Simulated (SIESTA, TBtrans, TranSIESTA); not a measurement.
**Transport through BN in line between two Ru chains (relaxed at zero bias, lead layers held)**

How does BN in line between two Ru chains (relaxed at zero bias, lead layers held) carry current as the voltage rises? The current runs along the third cell vector; the first and last atoms are layers of the leads.

Method: PBE, numerical atomic orbitals (DZP), PseudoDojo norm-conserving files converted to PSML; Green functions with half-infinite leads, in the first sound run; inputs show where later runs differ, in SIESTA 5.4.2, TranSIESTA 5.4.2 and TBtrans 5.4.2.

**1. The starting structure**

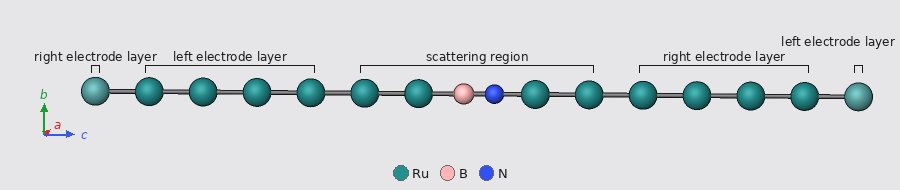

The cell as given, from the side, with the c axis across the page (ruthenium teal, boron pink, nitrogen blue). Some periodic images of atoms are drawn too.

The cell holds 14 atoms: 12 Ru, 1 B and 1 N. Cell: a = 9.000 Å, b = 9.000 Å, c = 29.625 Å, α = 90.0°, β = 90.0°, γ = 90.0°. Regions: left electrode layer, 4 atoms (4 Ru); scattering region, 6 atoms (4 Ru, 1 B and 1 N); right electrode layer, 4 atoms (4 Ru). Vacuum lies along a and b. The structure's axis is c.

**2. Relaxation with the leads held**

The cell was put together by a script, and a conductance hangs on how the channel binds, so the channel relaxes first, in a cell of fixed length. The input lists the atoms that are held; the electrode layers are among them, since they must match the electrode run.

RELAX.fdf reads:

```
SystemLabel RELAX
NumberOfAtoms 14
NumberOfSpecies 3
%block ChemicalSpeciesLabel
  1 44 Ru
  2 5 B
  3 7 N
%endblock ChemicalSpeciesLabel
LatticeConstant 1.0 Ang
%block LatticeVectors
  9.000000 0.000000 0.000000
  0.000000 9.000000 0.000000
  0.000000 0.000000 29.625000
%endblock LatticeVectors
AtomicCoordinatesFormat Ang
%block AtomicCoordinatesAndAtomicSpecies
  4.500000 4.500000 1.125000 1
  4.500000 4.500000 3.375000 1
  4.500000 4.500000 5.625000 1
  4.500000 4.500000 7.875000 1
  4.500000 4.500000 10.125000 1
  4.500000 4.500000 12.375000 1
  4.500000 4.500000 14.260600 2
  4.500000 4.500000 15.540600 3
  4.500000 4.500000 17.250000 1
  4.500000 4.500000 19.500000 1
  4.500000 4.500000 21.750000 1
  4.500000 4.500000 24.000000 1
  4.500000 4.500000 26.250000 1
  4.500000 4.500000 28.500000 1
%endblock AtomicCoordinatesAndAtomicSpecies
XC.Functional GGA
XC.Authors PBE
PAO.BasisSize DZP
PAO.EnergyShift 0.01 Ry
PAO.SplitNorm 0.15
Mesh.Cutoff 300 Ry
ElectronicTemperature 800 K
Spin non-polarized
MaxSCFIterations 100
SCF.MustConverge false
SCF.DM.Tolerance 0.0002
SCF.H.Tolerance 0.002 eV
SCF.Mixer.Method Pulay
SCF.Mixer.Weight 0.1
SCF.Mixer.History 10
WriteMullikenPop 1
%block kgrid.MonkhorstPack
  1 0 0 0.0
  0 1 0 0.0
  0 0 4 0.0
%endblock kgrid.MonkhorstPack
MD.TypeOfRun Broyden
MD.Steps 40
MD.MaxForceTol 0.05 eV/Ang
MD.MaxDispl 0.15 Ang
Geometry.Must.Converge false
WriteForces true
WriteMDXmol true
%block Geometry.Constraints
  atom [1 -- 4]
  atom [11 -- 14]
%endblock Geometry.Constraints
```

The run is started by

```console
> OMP_NUM_THREADS=1 mpirun -n 4 siesta RELAX.fdf > relax.out
```

The log of the run:

```text
[set-up: chosen lines alone; mixer, timer, moment and ruler lines and repeats of a warning are left out throughout]
                           *  WELCOME TO SIESTA  *
reinit: Reading from file RELAX.fdf
reinit: System Label: RELAX
Semicore shell(s) with  8 electrons included in the valence for Ru
%block PAO.Basis                 # Define Basis set
# WARNING: This information might be incomplete!
Ru                    5                    # Species label, number of l-shells
 n=4   0   1                         # n, l, Nzeta
   2.727
   1.000
 n=5   0   2                         # n, l, Nzeta
   7.474      5.557
   1.000      1.000
 n=4   1   1                         # n, l, Nzeta
   3.094
   1.000
 n=5   1   1                         # n, l, Nzeta
   7.474
   1.000
 n=4   2   2                         # n, l, Nzeta
   5.027      3.370
   1.000      1.000
B                     2                    # Species label, number of l-shells
 n=2   0   2                         # n, l, Nzeta
   5.254      3.670
   1.000      1.000
 n=2   1   2 P   1                   # n, l, Nzeta, Polarization, NzetaPol
   6.393      4.475
   1.000      1.000
N                     2                    # Species label, number of l-shells
 n=2   0   2                         # n, l, Nzeta
   3.944      2.617
   1.000      1.000
 n=2   1   2 P   1                   # n, l, Nzeta, Polarization, NzetaPol
   4.781      3.167
   1.000      1.000
%endblock PAO.Basis
siesta: System type = chain
initatomlists: Number of atoms, orbitals, and projectors:     14   254   232
redata: Spin configuration                          = none
redata: Mesh Cutoff                                 =   300.0000 Ry
redata: Max. number of SCF Iter                     =      100
Total number of electrons:   200.000000
siesta: k-grid: Number of k-points = 3
  [ 1 -- 4 ]
  [ 11 -- 14 ]
                        Begin Broyden opt. move =      0
Attempting to read DM from file... Failed...
InitMesh: MESH = 96 x 96 x 320 = 2949120
InitMesh: Mesh cutoff (required, used) =   300.000   314.456 Ry
[...]
iscf     Eharris(eV)        E_KS(eV)     FreeEng(eV)     dDmax    Ef(eV) dHmax(eV)
   scf:    1   -32916.321635   -33180.489552   -33180.994934  1.294627 -1.909717 35.839512
   scf:    2   -30514.637184   -32435.796533   -32436.185118  2.129723 -2.989454133.771036
   scf:    3   -31786.918856   -33042.096284   -33042.681397  2.081833 -3.003359 64.406717
   scf:    4   -32869.270499   -33165.014626   -33165.523863  1.368404 -3.345075 49.782925
   scf:    5   -32908.531900   -33184.184354   -33184.672342  0.987484 -3.708822 45.041301
   scf:    6   -33162.442160   -33256.666418   -33257.321507  0.943730 -3.955960 27.235832
   scf:    7   -33226.230228   -33273.527348   -33274.314466  0.544909 -4.107378 27.273899
   scf:    8   -33272.961119   -33286.449080   -33287.199293  0.526642 -4.192946 13.657554
   scf:    9   -33271.875345   -33290.335600   -33291.081847  0.444610 -4.321395  8.429191
   scf:   10   -33290.694193   -33293.006259   -33293.786840  0.180317 -4.370877  6.051372
   scf:   11   -33290.213928   -33293.363673   -33294.171109  0.123101 -4.470563  6.108804
   scf:   12   -33289.983599   -33294.201678   -33294.994666  0.208497 -4.430880  4.696028
[... 181 or more further cycles, with the geometry moves between them ...]
   scf:    9   -33296.581371   -33296.580255   -33297.372907  0.002311 -4.380181  0.142366
   scf:   10   -33296.581182   -33296.581112   -33297.373808  0.002106 -4.380170  0.022499
   scf:   11   -33296.581383   -33296.581276   -33297.373834  0.000535 -4.380153  0.014492
   scf:   12   -33296.581209   -33296.581253   -33297.373843  0.000371 -4.380079  0.012420
   scf:   13   -33296.581243   -33296.581256   -33297.373838  0.000349 -4.380052  0.020160
   scf:   14   -33296.581397   -33296.581331   -33297.373855  0.000222 -4.380017  0.007738
   scf:   15   -33296.581354   -33296.581354   -33297.373848  0.000282 -4.380017  0.011125
   scf:   16   -33296.581339   -33296.581356   -33297.373857  0.000259 -4.380031  0.007262
   scf:   17   -33296.581266   -33296.581317   -33297.373853  0.000265 -4.380044  0.009817
   scf:   18   -33296.581371   -33296.581348   -33297.373859  0.000175 -4.380049  0.005176
   scf:   19   -33296.581338   -33296.581344   -33297.373859  0.000078 -4.380074  0.003671
   scf:   20   -33296.581365   -33296.581355   -33297.373860  0.000047 -4.380095  0.001750
SCF Convergence by DM+H criterion
max |DM_out - DM_in|         :     0.0000471630
max |H_out - H_in|      (eV) :     0.0017496197
SCF cycle converged after 20 iterations
[...]
siesta: E_KS(eV) =           -33296.5814
[...]
Max    0.040683    constrained
[...]
outcoor: Relaxed atomic coordinates (Ang):
[...]
siesta: Final energy (eV):
siesta:  Band Struct. =   -5892.066507
siesta:       Kinetic =   11008.710599
siesta:       Hartree =   26466.950758
siesta:         Edftu =       0.000000
siesta:       Eso     =       0.000000
siesta:    Ext. field =       0.000000
siesta:         Exch. =   -5323.041497
siesta:         Corr. =    -337.988000
siesta:     Bulk bias =       0.000000
siesta:   Exch.-corr. =   -5661.029497
siesta:  Ion-electron =  -65166.857555
siesta:       Ion-ion =      55.644340
siesta:       Ekinion =       0.000000
siesta: D3 dispersion =       0.000000
siesta:         Total =  -33296.581355
siesta:         Fermi =      -4.380095
siesta: Atomic forces (eV/Ang):
siesta:      1    0.000000    0.000000    0.405174
siesta:      2   -0.000000   -0.000000   -0.241823
siesta:      3    0.000000    0.000000   -0.529771
siesta:      4    0.000000   -0.000000   -0.479296
siesta:      5    0.000000   -0.000000   -0.031188
siesta:      6   -0.000000   -0.000000   -0.005136
siesta:      7   -0.000000    0.000000    0.005807
siesta:      8   -0.000000   -0.000000   -0.035499
siesta:      9    0.000000    0.000000   -0.005394
siesta:     10    0.000000   -0.000000    0.040683
siesta:     11    0.000000    0.000000    0.705878
siesta:     12   -0.000000   -0.000000    0.646219
siesta:     13    0.000000    0.000000   -0.353448
siesta:     14   -0.000000   -0.000000   -0.116910
siesta: ----------------------------------------
siesta:    Tot    0.000000    0.000000    0.005296
[...]
WARNING: BASIS_ENTHALPY and BASIS_HARRIS_ENTHALPY files are deprecated. They will be removed in future releases.
[...]
Mulliken Atomic Populations:
Atom #   charge [q] valence [e]  Species
     1     0.004009   15.995991  Ru
     2    -0.003257   16.003257  Ru
     3     0.012675   15.987325  Ru
     4    -0.012541   16.012541  Ru
     5    -0.089189   16.089189  Ru
     6     0.072049   15.927951  Ru
     7    -0.311858    3.311858  B
     8     0.110480    4.889520  N
     9     0.290246   15.709754  Ru
    10    -0.084612   16.084612  Ru
    11     0.003699   15.996301  Ru
    12     0.012068   15.987932  Ru
    13     0.004230   15.995770  Ru
    14    -0.007999   16.007999  Ru
--------------------
 Total    -0.000000
[...]
Job completed
Job completed
```

The job ended after 3.1 min (4 MPI ranks of Arm Neoverse V1, shared host; peak memory 1.2 GiB).

Relaxation path:

| step | energy less that of the first step (eV) |
| --- | --- |
| 1 | 0.0000 |
| 2 | -0.5028 |
| 3 | -0.6059 |
| 4 | -0.6602 |
| 5 | -0.6869 |
| 6 | -0.7010 |

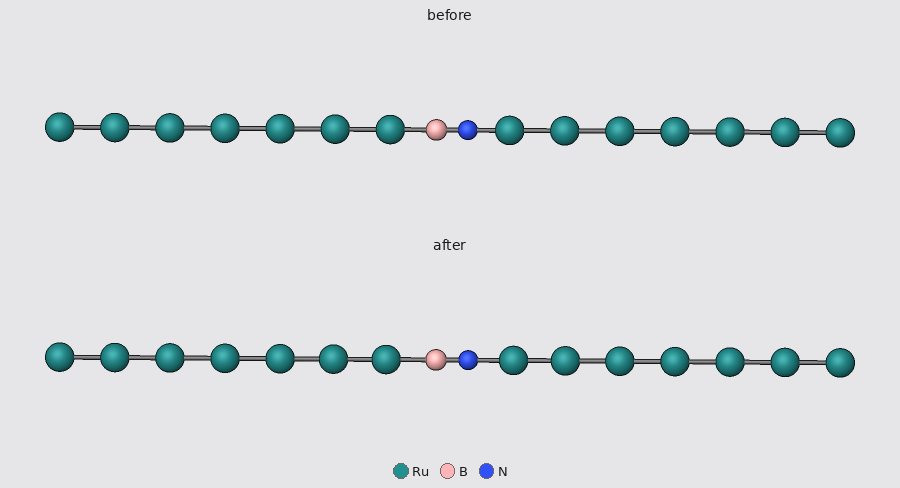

Before and after, at one scale.

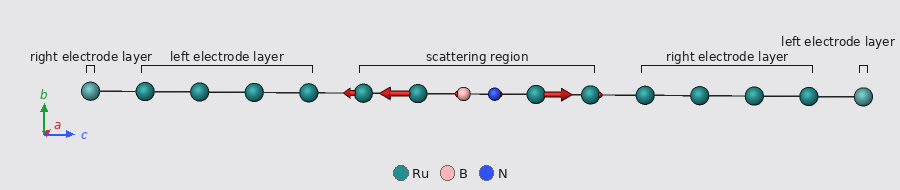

Displacements in the relaxation, exaggerated; the longest in the cell stands for 0.17 Å. Some periodic images of atoms are drawn too.

The atoms that moved most (Å):

| atom | dx | dy | dz | length |
| --- | --- | --- | --- | --- |
| Ru6 | 0.000 | 0.000 | -0.169 | 0.169 |
| Ru9 | 0.000 | 0.000 | 0.157 | 0.157 |
| Ru5 | 0.000 | 0.000 | -0.070 | 0.070 |
| Ru10 | 0.000 | 0.000 | 0.026 | 0.026 |
| B7 | 0.000 | 0.000 | -0.019 | 0.019 |
| N8 | 0.000 | 0.000 | 0.016 | 0.016 |

Final coordinates:

```xyz
14
Lattice="9.0000 0.0000 0.0000 0.0000 9.0000 0.0000 0.0000 0.0000 29.6250" Properties=species:S:1:pos:R:3
Ru    4.5000    4.5000    1.1250
Ru    4.5000    4.5000    3.3750
Ru    4.5000    4.5000    5.6250
Ru    4.5000    4.5000    7.8750
Ru    4.5000    4.5000   10.0550
Ru    4.5000    4.5000   12.2055
B     4.5000    4.5000   14.2416
N     4.5000    4.5000   15.5569
Ru    4.5000    4.5000   17.4074
Ru    4.5000    4.5000   19.5259
Ru    4.5000    4.5000   21.7500
Ru    4.5000    4.5000   24.0000
Ru    4.5000    4.5000   26.2500
Ru    4.5000    4.5000   28.5000
```

This step gave:

```
free energy                            : -33297.3739 eV
Fermi energy                           : -4.380 eV
orbitals                               : 254
largest force component on a free atom : 0.04068 eV/Å
geometry steps                         : 7
```

The path lists 6 of the run's 7 geometries; the energy of the last one is missing from the table. From the first geometry to the last the energy changes by -0.702 eV.

**3. Bulk run of the lead**

This step: PBE, numerical atomic orbitals (DZP), PseudoDojo norm-conserving files converted to PSML; periodic bulk run (SIESTA 5.4.2).

System of this step: principal layer of the lead. The cell holds 4 atoms: 4 Ru. Cell: a = 9.000 Å, b = 9.000 Å, c = 9.000 Å, α = 90.0°, β = 90.0°, γ = 90.0°. Vacuum lies along a and b. The structure's axis is c.

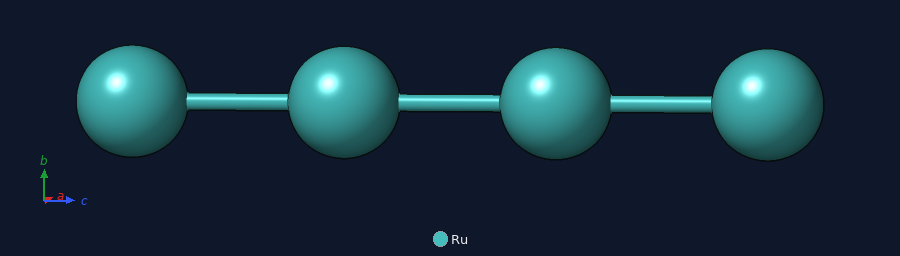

The cell of this step (ruthenium teal).

First the electrode alone: a periodic run of one principal layer, saved for the self-energies. Its Fermi level is the reference for all that follows.

ELEC.fdf reads:

```
SystemLabel ELEC
NumberOfAtoms 4
NumberOfSpecies 3
%block ChemicalSpeciesLabel
  1 44 Ru
  2 5 B
  3 7 N
%endblock ChemicalSpeciesLabel
LatticeConstant 1.0 Ang
%block LatticeVectors
  9.000000 0.000000 0.000000
  0.000000 9.000000 0.000000
  0.000000 0.000000 9.000000
%endblock LatticeVectors
AtomicCoordinatesFormat Ang
%block AtomicCoordinatesAndAtomicSpecies
  4.500000 4.500000 1.125000 1
  4.500000 4.500000 3.375000 1
  4.500000 4.500000 5.625000 1
  4.500000 4.500000 7.875000 1
%endblock AtomicCoordinatesAndAtomicSpecies
XC.Functional GGA
XC.Authors PBE
PAO.BasisSize DZP
PAO.EnergyShift 0.01 Ry
PAO.SplitNorm 0.15
Mesh.Cutoff 300 Ry
ElectronicTemperature 300 K
Spin non-polarized
MaxSCFIterations 200
SCF.MustConverge true
SCF.DM.Tolerance 0.0001
SCF.H.Tolerance 0.001 eV
SCF.Mixer.Method Pulay
SCF.Mixer.Weight 0.1
SCF.Mixer.History 10
WriteMullikenPop 1
%block kgrid.MonkhorstPack
  1 0 0 0.0
  0 1 0 0.0
  0 0 34 0.0
%endblock kgrid.MonkhorstPack
Diag.ParallelOverK true
TS.HS.Save true
TS.DE.Save true
```

The run is started by

```console
> OMP_NUM_THREADS=1 mpirun -n 4 siesta ELEC.fdf > main.lead.out
```

The log of the run:

```text
[set-up: chosen lines alone; mixer, timer, moment and ruler lines and repeats of a warning are left out throughout]
                           *  WELCOME TO SIESTA  *
reinit: Reading from file ELEC.fdf
reinit: System Label: ELEC
Semicore shell(s) with  8 electrons included in the valence for Ru
%block PAO.Basis                 # Define Basis set
# WARNING: This information might be incomplete!
Ru                    5                    # Species label, number of l-shells
 n=4   0   1                         # n, l, Nzeta
   2.727
   1.000
 n=5   0   2                         # n, l, Nzeta
   7.474      5.557
   1.000      1.000
 n=4   1   1                         # n, l, Nzeta
   3.094
   1.000
 n=5   1   1                         # n, l, Nzeta
   7.474
   1.000
 n=4   2   2                         # n, l, Nzeta
   5.027      3.370
   1.000      1.000
B                     2                    # Species label, number of l-shells
 n=2   0   2                         # n, l, Nzeta
   5.254      3.670
   1.000      1.000
 n=2   1   2 P   1                   # n, l, Nzeta, Polarization, NzetaPol
   6.393      4.475
   1.000      1.000
N                     2                    # Species label, number of l-shells
 n=2   0   2                         # n, l, Nzeta
   3.944      2.617
   1.000      1.000
 n=2   1   2 P   1                   # n, l, Nzeta, Polarization, NzetaPol
   4.781      3.167
   1.000      1.000
%endblock PAO.Basis
siesta: System type = chain
initatomlists: Number of atoms, orbitals, and projectors:      4    76    72
redata: Spin configuration                          = none
redata: Mesh Cutoff                                 =   300.0000 Ry
redata: Max. number of SCF Iter                     =      200
Total number of electrons:    64.000000
siesta: k-grid: Number of k-points = 18
Attempting to read DM from file... Failed...
InitMesh: MESH = 96 x 96 x 96 = 884736
InitMesh: Mesh cutoff (required, used) =   300.000   314.456 Ry
[...]
iscf     Eharris(eV)        E_KS(eV)     FreeEng(eV)     dDmax    Ef(eV) dHmax(eV)
   scf:    1   -10926.791677   -10964.323758   -10964.347230  0.824024 -1.800235 14.435499
   scf:    2   -10979.987140   -10972.796695   -10972.821626  0.293162 -2.655763  9.380757
   scf:    3   -10981.497717   -10978.809768   -10978.841510  0.420419 -4.272192  1.156219
   scf:    4   -10978.063614   -10978.644655   -10978.677729  0.109943 -4.778802  2.000425
   scf:    5   -10979.056536   -10978.898060   -10978.929844  0.066652 -4.436627  0.622082
   scf:    6   -10978.861799   -10978.880835   -10978.912566  0.008289 -4.477379  0.800956
   scf:    7   -10978.937322   -10978.924009   -10978.954850  0.043133 -4.255974  0.017795
   scf:    8   -10978.923955   -10978.923988   -10978.954800  0.000758 -4.252329  0.033660
   scf:    9   -10978.921925   -10978.923151   -10978.953831  0.004357 -4.231385  0.126140
   scf:   10   -10978.924290   -10978.924032   -10978.954869  0.005457 -4.260236  0.006951
   scf:   11   -10978.924031   -10978.924031   -10978.954872  0.000145 -4.260876  0.003989
mix: Pulay -- inversion failed, > SVD [rank/size] 5 / 9
   scf:   12   -10978.924025   -10978.924029   -10978.954873  0.000182 -4.261754  0.000181
   scf:   13   -10978.924028   -10978.924028   -10978.954873  0.000011 -4.261786  0.000039
SCF Convergence by DM+H criterion
max |DM_out - DM_in|         :     0.0000106505
max |H_out - H_in|      (eV) :     0.0000386702
SCF cycle converged after 13 iterations
[...]
siesta: E_KS(eV) =           -10978.9240
[...]
Max    0.000000    constrained
[...]
siesta: Final energy (eV):
siesta:  Band Struct. =   -1922.796594
siesta:       Kinetic =    3588.901171
siesta:       Hartree =    8585.788560
siesta:         Edftu =       0.000000
siesta:       Eso     =       0.000000
siesta:    Ext. field =       0.000000
siesta:         Exch. =   -1739.148021
siesta:         Corr. =    -109.616848
siesta:     Bulk bias =       0.000000
siesta:   Exch.-corr. =   -1848.764870
siesta:  Ion-electron =  -21170.367061
siesta:       Ion-ion =    -134.481828
siesta:       Ekinion =       0.000000
siesta: D3 dispersion =       0.000000
siesta:         Total =  -10978.924028
siesta:         Fermi =      -4.261786
[...]
WARNING: BASIS_ENTHALPY and BASIS_HARRIS_ENTHALPY files are deprecated. They will be removed in future releases.
[...]
Mulliken Atomic Populations:
Atom #   charge [q] valence [e]  Species
     1     0.000000   16.000000  Ru
     2     0.000000   16.000000  Ru
     3    -0.000000   16.000000  Ru
     4    -0.000000   16.000000  Ru
--------------------
 Total     0.000000
[...]
Job completed
Job completed
```

Elapsed: 5.4 s, on 4 MPI ranks; peak memory 0.81 GiB.

Numbers from this step:

| Quantity | Value |
| --- | --- |
| free energy | -10978.9549 eV |
| Fermi energy | -4.262 eV |
| orbitals | 76 |
| largest coupling past the next principal layer | 0 eV |

SIESTA lists orbital radii in bohr. The longest on the lead's atoms, 7.47 bohr, is 3.96 Å, so two such orbitals overlap up to 7.91 Å; the nearest atoms of layers two apart are 11.25 Å apart. The projectors of the pseudopotentials let the Hamiltonian reach a little farther than the overlap.

A principal layer may touch only the next one. The stored Hamiltonian has no element past the next layer.

(Part 1 of 5 ends here.)

[Logs are printed without paths, hosts, clocks, repeated set-up lines and the standing remarks that a program may print on its own settings, such as how far it seeks lower states.]

[Hosts, paths, dates, database ids (printed as entryN), source tags and the programs' standing remarks are cut or masked in the printed files.]

[The hand estimate by Mott's formula is printed only where it lies within 25 % of the full integral.]
